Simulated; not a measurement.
**Geometry relaxation, with input and output: C2H8OSi (charge −1) (part 1 of 2)**

C2H8OSi, charge −1, multiplicity 2, computed with wB97X-V/def2-SVP, UKS.

The geometry comes from this level: PBE0-D4/def2-TZVP. Figures and captions count atoms from 1; the log counts them from 0 in places.

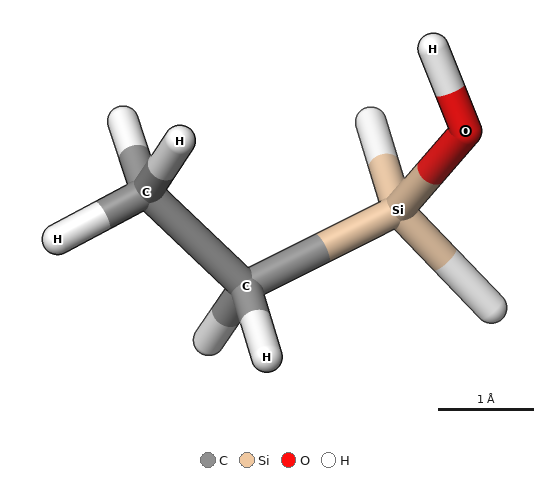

**Figure 1.** The input geometry (stick view, seen at a tilt). Bond lengths as drawn: C–C 1.53 Å, C–H 1.09 to 1.10 Å, C–Si 1.87 Å, H–O 0.96 Å, H–Si 1.48 to 1.49 Å and O–Si 1.65 Å.

### Input file
```yaml
crystal:
  periodic: [false, false, false]
  atoms:
    - {symbol: C, position_ang: [-1.462000, -0.315100, -0.130400]}
    - {symbol: C, position_ang: [-0.193100, -0.595200, 0.670600]}
    - {symbol: Si, position_ang: [1.348100, 0.138200, -0.088600]}
    - {symbol: O, position_ang: [1.258000, 1.782700, -0.229600]}
    - {symbol: H, position_ang: [-1.384700, -0.701300, -1.150800]}
    - {symbol: H, position_ang: [-1.659100, 0.758300, -0.198700]}
    - {symbol: H, position_ang: [-2.341400, -0.775300, 0.326800]}
    - {symbol: H, position_ang: [-0.292100, -0.210900, 1.691700]}
    - {symbol: H, position_ang: [-0.031100, -1.675800, 0.767200]}
    - {symbol: H, position_ang: [1.555800, -0.473500, -1.435500]}
    - {symbol: H, position_ang: [2.530600, -0.124900, 0.769100]}
    - {symbol: H, position_ang: [0.748100, 2.137600, -0.957900]}
basis:
  gaussian: {orbitals: def2-SVP}
hamiltonian: {xc: {name: wB97X-V}}
magnetization: {spin_polarized: true, initial_magnetization: 1}
relax: {}
total_charge: -1
```

Machine: 1 thread of Arm Neoverse V1, 24 GiB of memory available, shared host.

Launch command:
```bash
dft run job.yaml --threads 1 --pin off --max-ram 3480MiB --events-out events.jsonl --progress --plain --runs-dir runs
```

### What the program printed
```
The last accepted step is kept in runs//last_step.txt (removed where the run ends without a failure and the disk answers)
Functional definition: wB97X-V
  name "wB97X-V"
  parameter omega = 0.3/bohr
  parameter cx = 0.167
  parameter cx1 = 0.603
  parameter cx2 = 1.194
  parameter css0 = 0.556
  parameter css1 = -0.257
  parameter cos0 = 1.219
  parameter cos1 = -1.850
  parameter b = 6.0
  parameter c = 0.01
  exchange = spin_sum(e_x_unif_sr(omega)*poly(b97_u_x, 1 - cx, cx1, cx2)) + cx*exact_x_sr(omega) + exact_x_lr(omega)
  correlation = spin_sum(e_c_pw_same_spin*poly(b97_u_same, css0, css1))
      + integral(e_c_pw_opposite_spin*poly(b97_u_opposite, cos0, cos1)) + vv10(b, c)
1079 factors; integrals over basis functions are off by at most 4.5e-4 eV
377 factors; integrals over basis functions are off by at most 3.8e-7 eV
mean field evaluation 1: about -12117.1834 eV, gradient 2.0e1 eV
mean field evaluation 2: about -12117.7616 eV, gradient 1.9e1 eV
mean field evaluation 4: about -12119.0511 eV, gradient 1.0e0 eV
mean field evaluation 8: about -12119.0813 eV, gradient 7.3e-2 eV
mean field evaluation 16: about -12119.0819 eV, gradient 2.0e-3 eV
mean field evaluation 32: about -12118.0329 eV, gradient 5.4e0 eV
mean field -12119.08189880 eV, -445.3680451721 hartree, gradient 5.0e-5 eV, S^2 0.751695; 4 other end points of the search recorded, 0 dependent functions left out
the calculation of the forces begins
reference -12119.08189849 eV, -445.3680451607 hartree; 22, 21 occupied and 78, 79 virtual orbitals, 1079 factors
relax step   1: F+E_penalty+E_count = -12119.08189880 eV  Δ(F+E_penalty+E_count) = +0.000e0 eV  max|allowed force component| = 2.063e0 eV/Å  Δτ_max = 0.0000 Å  (65 SCF iters, accepted)
these checks for a lower state are left out or cut short: starts, cluster_reference, orbital_swaps, neighbouring_geometries, increment
1079 factors; integrals over basis functions are off by at most 4.5e-4 eV
377 factors; integrals over basis functions are off by at most 4.0e-7 eV
mean field -12119.40813330 eV, -445.3800340690 hartree, gradient 2.3e-5 eV, S^2 0.751591; 0 other end points of the search recorded, 0 dependent functions left out
[... from here on the field's lines of each further geometry are left out, up to the last ...]
relax step   2: F+E_penalty+E_count = -12119.40813330 eV  Δ(F+E_penalty+E_count) = -3.262e-1 eV  max|allowed force component| = 1.122e0 eV/Å  Δτ_max = 0.1513 Å  (42 SCF iters, accepted)
relax step   3: F+E_penalty+E_count = -12119.64374911 eV  Δ(F+E_penalty+E_count) = -2.356e-1 eV  max|allowed force component| = 1.645e0 eV/Å  Δτ_max = 0.1949 Å  (44 SCF iters, accepted)
relax step   4: F+E_penalty+E_count = -12119.84746750 eV  Δ(F+E_penalty+E_count) = -2.037e-1 eV  max|allowed force component| = 1.830e0 eV/Å  Δτ_max = 0.2000 Å  (36 SCF iters, accepted)
relax step   5: F+E_penalty+E_count = -12120.03777722 eV  Δ(F+E_penalty+E_count) = -1.903e-1 eV  max|allowed force component| = 6.342e-1 eV/Å  Δτ_max = 0.1919 Å  (34 SCF iters, accepted)
relax step   6: F+E_penalty+E_count = -12120.07959960 eV  Δ(F+E_penalty+E_count) = -4.182e-2 eV  max|allowed force component| = 2.997e-1 eV/Å  Δτ_max = 0.1899 Å  (33 SCF iters, accepted)
relax step   7: F+E_penalty+E_count = -12120.10371333 eV  Δ(F+E_penalty+E_count) = -2.411e-2 eV  max|allowed force component| = 2.317e-1 eV/Å  Δτ_max = 0.1658 Å  (34 SCF iters, accepted)
relax step   8: F+E_penalty+E_count = -12120.13263642 eV  Δ(F+E_penalty+E_count) = -2.892e-2 eV  max|allowed force component| = 3.198e-1 eV/Å  Δτ_max = 0.1999 Å  (34 SCF iters, accepted)
relax step   9: F+E_penalty+E_count = -12120.14482973 eV  Δ(F+E_penalty+E_count) = -1.219e-2 eV  max|allowed force component| = 6.992e-1 eV/Å  Δτ_max = 0.1946 Å  (34 SCF iters, accepted)
relax step  10: F+E_penalty+E_count = -12120.17246819 eV  Δ(F+E_penalty+E_count) = -2.764e-2 eV  max|allowed force component| = 3.677e-1 eV/Å  Δτ_max = 0.0740 Å  (35 SCF iters, accepted)
relax step  11: F+E_penalty+E_count = -12120.05162172 eV  Δ(F+E_penalty+E_count) = +1.208e-1 eV  max|allowed force component| = 1.101e0 eV/Å  Δτ_max = 0.1945 Å  (34 SCF iters, rejected (line search))
relax step  12: F+E_penalty+E_count = -12120.18568198 eV  Δ(F+E_penalty+E_count) = -1.321e-2 eV  max|allowed force component| = 3.055e-1 eV/Å  Δτ_max = 0.0682 Å  (33 SCF iters, accepted)
relax step  13: F+E_penalty+E_count = -12120.15215242 eV  Δ(F+E_penalty+E_count) = +3.353e-2 eV  max|allowed force component| = 5.720e-1 eV/Å  Δτ_max = 0.0891 Å  (33 SCF iters, rejected (line search))
relax step  14: F+E_penalty+E_count = -12120.18927208 eV  Δ(F+E_penalty+E_count) = -3.590e-3 eV  max|allowed force component| = 8.153e-2 eV/Å  Δτ_max = 0.0226 Å  (31 SCF iters, accepted)
relax step  15: F+E_penalty+E_count = -12120.18353664 eV  Δ(F+E_penalty+E_count) = +5.735e-3 eV  max|allowed force component| = 2.356e-1 eV/Å  Δτ_max = 0.0275 Å  (31 SCF iters, rejected (line search))
relax step  16: F+E_penalty+E_count = -12120.18986197 eV  Δ(F+E_penalty+E_count) = -5.899e-4 eV  max|allowed force component| = 1.092e-2 eV/Å  Δτ_max = 0.0086 Å  (28 SCF iters, accepted)
the calculation of the forces begins
reference -12120.18988251 eV, -445.4087628223 hartree; 22, 21 occupied and 78, 79 virtual orbitals, 1079 factors
relax step  17: F+E_penalty+E_count = -12120.18988385 eV  Δ(F+E_penalty+E_count) = -2.188e-5 eV  max|allowed force component| = 6.547e-3 eV/Å  Δτ_max = 0.0052 Å  (27 SCF iters, accepted)
1079 factors; integrals over basis functions are off by at most 4.3e-4 eV
377 factors; integrals over basis functions are off by at most 4.3e-7 eV
mean field evaluation 160: about -12120.1899 eV, gradient 6.1e-5 eV
```

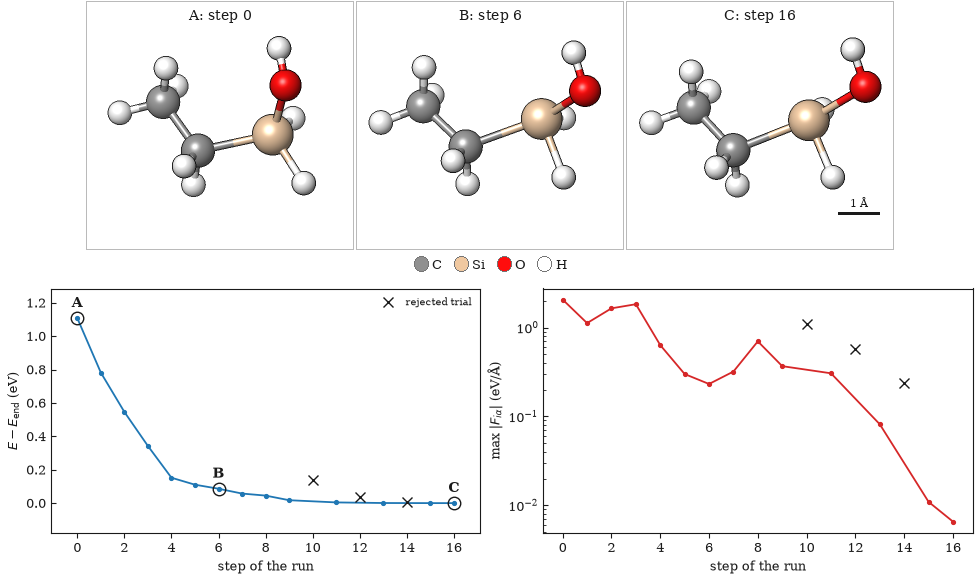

**Figure 2.** Frames of the relaxation (ball-and-stick view, seen at a tilt) above the curves, on which the letters mark them (the first geometry is step 0 here and step 1 in the log).

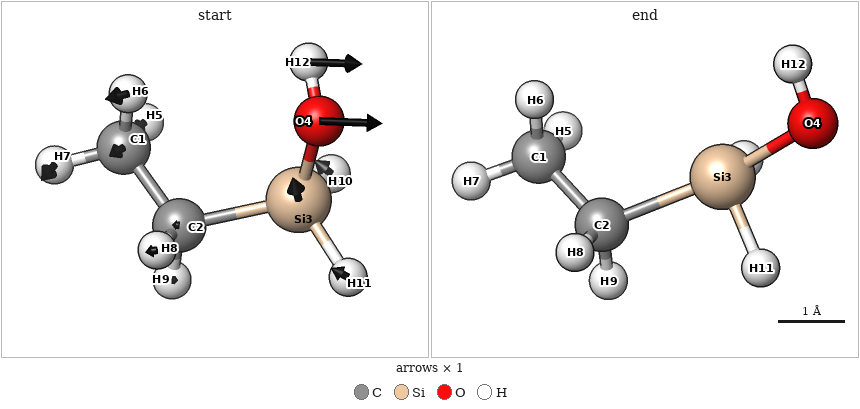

**Figure 3.** Before (left) and after (right) the relaxation, at one scale (ball-and-stick view, seen at a tilt). The black arrows give the displacements, at true length. The atom that moves furthest after the best rigid fit is O4 (0.98 Å). By element the largest moves are O 0.98 Å, H 0.90 Å, Si 0.44 Å, C 0.30 Å. Among the contacts that change: C2–Si3 1.868 → 2.020 Å, Si3–O4 1.653 → 1.799 Å, Si3–H11 1.484 → 1.533 Å, Si3–H10 1.494 → 1.538 Å. Among the angles that change: C2–Si3–O4 112.4° → 161.6°, C2–Si3–H11 110.7° → 93.0°, C2–Si3–H10 108.7° → 94.4°. The energy falls by 1.108 eV in 16 geometry steps. Largest force component: 2.1 eV/Å at the start, 0.0065 eV/Å at the end. The line search rejected the trial steps at points 10, 12, 14 (counted from 0) and went back. (Atoms are counted from 1 in the order of the input.)

```
mean field -12120.18988385 eV, -445.4087628718 hartree, gradient 2.6e-5 eV, S^2 0.752895; 1 other end points of the search recorded, 0 dependent functions left out
the calculation of the forces begins
reference -12120.18988251 eV, -445.4087628223 hartree; 22, 21 occupied and 78, 79 virtual orbitals, 1079 factors
Total energy: -12120.18988251 eV, -445.4087628223 hartree
Atom 0 at    -1.625070    -0.564212    -0.091088 Å, force     0.001860    -0.001374     0.002949 eV/Å
Atom 1 at    -0.315399    -0.615920     0.693801 Å, force    -0.004332     0.003140    -0.001789 eV/Å
Atom 2 at     1.146793     0.528816    -0.102048 Å, force     0.006547     0.000835     0.005555 eV/Å
Atom 3 at     2.167090     1.952936    -0.511615 Å, force    -0.000885    -0.003382     0.003637 eV/Å
Atom 4 at    -1.476765    -0.937111    -1.122592 Å, force     0.000335    -0.000593    -0.000516 eV/Å
Atom 5 at    -1.970024     0.483407    -0.190121 Å, force    -0.000370     0.000793     0.000910 eV/Å
Atom 6 at    -2.452810    -1.153650     0.355607 Å, force    -0.002040    -0.001425     0.000593 eV/Å
Atom 7 at    -0.489094    -0.289506     1.739606 Å, force    -0.002418    -0.000266     0.000649 eV/Å
Atom 8 at     0.055271    -1.662714     0.751731 Å, force     0.000660     0.001771    -0.003583 eV/Å
Atom 9 at     1.271195    -0.314150    -1.382435 Å, force    -0.000691    -0.003863    -0.006528 eV/Å
Atom 10 at     2.214632    -0.040544     0.838773 Å, force     0.003475    -0.000529     0.002942 eV/Å
Atom 11 at     1.551280     2.557448    -0.945720 Å, force    -0.002140     0.004894    -0.004819 eV/Å
Dipole moment:    -0.699941    -0.091612    -0.000967 e Å
```

### Trajectory as extended XYZ (Å, eV, eV/Å), 17 frames, from step=1 to step=17
```
12
Properties=species:S:1:pos:R:3:forces:R:3 step=1 energy=-12119.08190
C    -1.4620   -0.3151   -0.1304    0.0377  -0.2446   0.3325
C    -0.1931   -0.5952    0.6706    0.0117  -0.2477  -0.1491
Si    1.3481    0.1382   -0.0886   -0.2974  -0.0136  -0.6436
O     1.2580    1.7827   -0.2296    2.0468   0.7289   2.0627
H    -1.3847   -0.7013   -1.1508    0.0874   0.0496  -0.3742
H    -1.6591    0.7583   -0.1987    0.1595   0.5741  -0.2624
H    -2.3414   -0.7753    0.3268   -0.6429  -0.5018   0.3474
H    -0.2921   -0.2109    1.6917   -0.0248   0.1622   0.3045
H    -0.0311   -1.6758    0.7672   -0.2445  -0.6275   0.0675
H     1.5558   -0.4735   -1.4355    0.0837  -0.3997  -0.1980
H     2.5306   -0.1249    0.7691    0.2814   0.0481   0.3483
H     0.7481    2.1376   -0.9579   -1.4988   0.4720  -1.8354
12
Properties=species:S:1:pos:R:3:forces:R:3 step=2 energy=-12119.40813
C    -1.4978   -0.3471   -0.1147   -0.0699   0.0113   0.0931
C    -0.1943   -0.6091    0.6483   -0.0514  -0.3375   0.0541
Si    1.3492    0.1765   -0.1202   -0.8597   0.2138  -0.8178
O     1.3947    1.8451   -0.2469    1.1220   0.9584   0.4821
H    -1.4290   -0.7390   -1.1415   -0.0078  -0.0284  -0.1423
H    -1.6587    0.7422   -0.2293    0.0645   0.1227  -0.0815
H    -2.3828   -0.8114    0.3718   -0.0710  -0.1134   0.0909
H    -0.2814   -0.2085    1.6726   -0.0024   0.0533   0.1490
H    -0.0743   -1.7074    0.7611   -0.0054  -0.1876   0.0472
H     1.5815   -0.5252   -1.4387    0.2230  -0.2829   0.1221
H     2.5125   -0.0971    0.7904    0.0845  -0.0009   0.1181
H     0.7575    2.2257   -0.9190   -0.4264  -0.4089  -0.1148
12
Properties=species:S:1:pos:R:3:forces:R:3 step=3 energy=-12119.64375
C    -1.5272   -0.3714   -0.1043   -0.1044   0.1348  -0.0082
C    -0.2042   -0.6247    0.6398   -0.2794  -0.4090   0.2211
Si    1.3054    0.2307   -0.1835   -0.5375   0.2886  -0.8147
O     1.5698    1.9184   -0.2913   -1.0468   1.3480  -0.7715
H    -1.4618   -0.7702   -1.1370   -0.0744  -0.0793   0.1057
H    -1.6541    0.7309   -0.2560   -0.0525  -0.3369   0.1298
H    -2.4137   -0.8387    0.4051    0.2683   0.2331  -0.1746
H    -0.2767   -0.2070    1.6677   -0.0089  -0.0597  -0.0624
H    -0.0931   -1.7349    0.7662    0.1482   0.2588  -0.0060
H     1.6531   -0.6141   -1.4205    0.0935  -0.0694   0.2706
H     2.4534   -0.0780    0.7730   -0.0516  -0.0295  -0.0033
H     0.7263    2.3039   -0.8251    1.6453  -1.2794   1.1135
12
Properties=species:S:1:pos:R:3:forces:R:3 step=4 energy=-12119.84747
C    -1.5368   -0.4132   -0.0960   -0.2084  -0.0510   0.1991
C    -0.2235   -0.6377    0.6612   -0.4516  -0.1834  -0.1647
Si    1.1857    0.3079   -0.2969    0.1563  -0.2079   0.2519
O     1.6920    1.9635   -0.2492   -1.6867   1.4791  -1.1587
H    -1.4652   -0.8465   -1.1134   -0.0928  -0.0681   0.0930
H    -1.6474    0.6811   -0.2697   -0.2410  -0.2663   0.0820
H    -2.4257   -0.8506    0.4192    0.0360   0.1933  -0.1655
H    -0.2909   -0.1985    1.6805    0.0194  -0.0055  -0.1150
H    -0.0635   -1.7352    0.8117    0.2033   0.2737  -0.0919
H     1.6909   -0.5884   -1.4055   -0.0429  -0.3089  -0.4339
H     2.2807   -0.0739    0.6722    0.4782  -0.1790   0.4292
H     0.8811    2.3363   -0.7802    1.8301  -0.6761   1.0746
```

Cost: the run behind this (12 atoms in its input) needed 6.3 min of wall time on one thread of Arm Neoverse V1. The machine was shared with other jobs. The program was a development build.
